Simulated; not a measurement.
CH3ClF2O2W (SMILES C[O][W](=[O])([F])([F])[Cl])

Input file:

```
crystal:
  periodic: [false, false, false]
  atoms:
    - {symbol: C, position_ang: [0.320067, -1.740711, 0.014271]}
    - {symbol: O, position_ang: [-0.303584, -0.559366, 0.447446]}
    - {symbol: W, position_ang: [-0.353488, 1.248307, 0.088323]}
    - {symbol: O, position_ang: [-1.980323, 1.656409, 0.059775]}
    - {symbol: F, position_ang: [0.024354, 0.726768, -1.674242]}
    - {symbol: F, position_ang: [0.161567, 1.597816, 1.841410]}
    - {symbol: Cl, position_ang: [0.786311, 3.156812, -0.481055]}
    - {symbol: H, position_ang: [1.238705, -1.907440, 0.581607]}
    - {symbol: H, position_ang: [-0.364741, -2.574180, 0.176534]}
    - {symbol: H, position_ang: [0.554132, -1.655816, -1.051171]}
basis:
  gaussian: {orbitals: def2-TZVPP}
hamiltonian: {xc: pbe0, dispersion: d4}
output: {orbitals: {seedname: orbitals}}
```

Launched as:

```sh
dft run in.yaml --threads 4 --pin off --events-out ev --progress --plain --max-ram 11315MiB
```

Geometry: PBE0-D4/def2-TZVP; core potentials replace the inner electrons of W.

All numbers below come from an electronic-structure code, RKS PBE0-D4/def2-TZVPP.

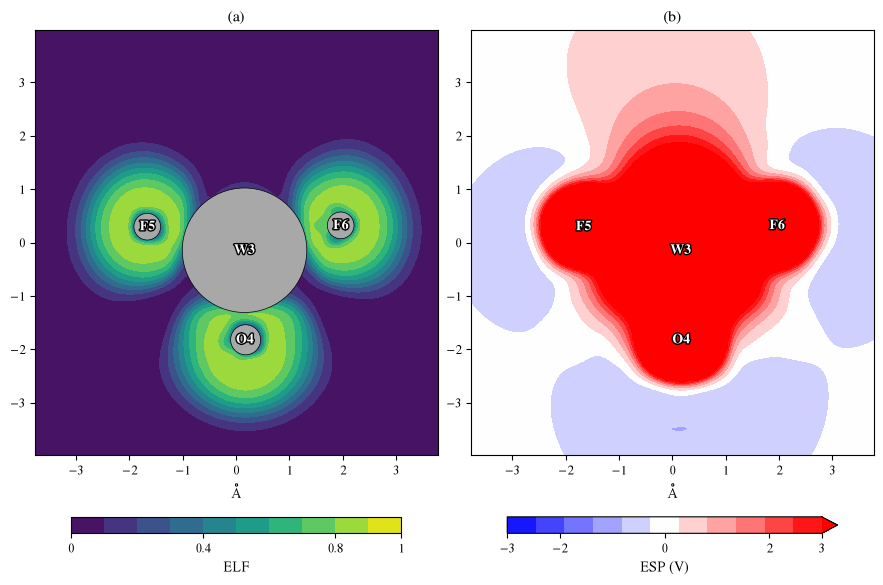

Figure 1. (a) ELF; (b) electrostatic potential on the plane of atoms O4, W3 and F6. Grey discs cover the atomic cores in the ELF map.

**Read the bonding off the picture.**

The plane passes through W, O and F nuclei.
W–O (1.68 Å): the ELF peaks at about 0.80 in the valence shell of O, 0.5 Å from its nucleus, and drops to about 0.40 between the two atoms.
W–F (1.86 Å): the ELF peaks at about 0.80 in the valence shell of F, 0.5 Å from its nucleus, and drops to about 0.25 between the two atoms.
In this plane, outside the dense part of the molecule, the potential is most negative (−0.8 V) near O4.

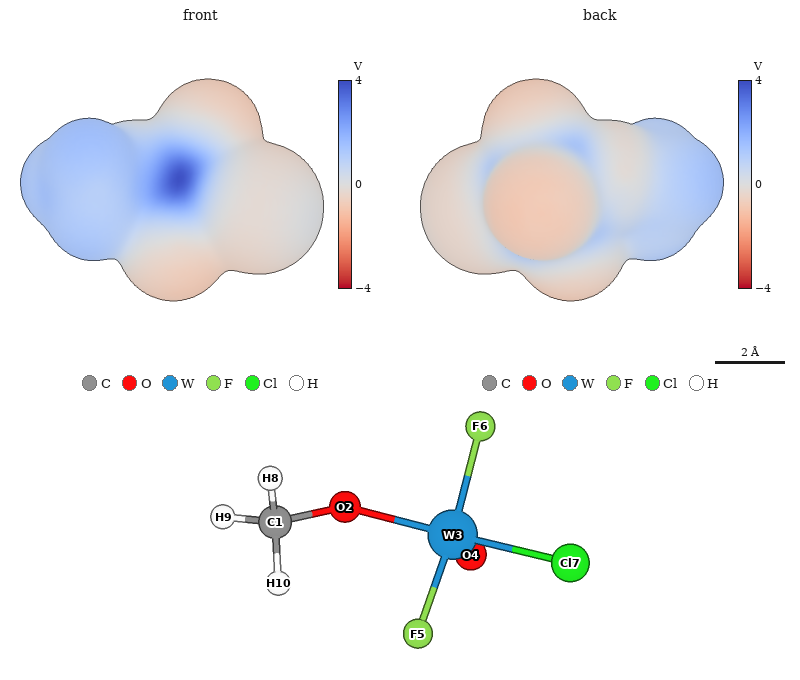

Figure 2. The molecular electrostatic potential painted on the density surface at 0.002 e/bohr³, seen from the front and from behind; the colour scale runs from red (negative) to blue (positive). The bare structure is drawn below in the same view.

**Which sites attract a positive test charge, and which a negative one?**

A positive charge is drawn to the negative regions and a negative charge to the positive ones. The most negative region (about −0.8 V) lies over O4 and F5, the most positive (about +3.4 V) over W3.

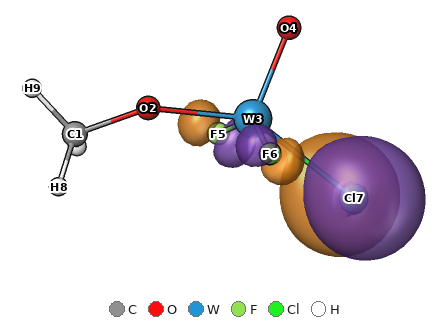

Figure 3. The HOMO at ±0.15 Å⁻³ᐟ² (orange and purple are the two phases), seen from one side.

**Where does this orbital lie, and at what energy?**

By Hirshfeld shares it lies mainly on Cl7 (about 85 %); largely a lone pair of Cl7. Its energy is −9.44 eV.

Time and hardware: the PBE0-D4/def2-TZVPP single point behind this (10 atoms in its input) took 5.5 s on 4 threads of Arm Neoverse V2. The host was shared, so the time is rough. The program was a development build.
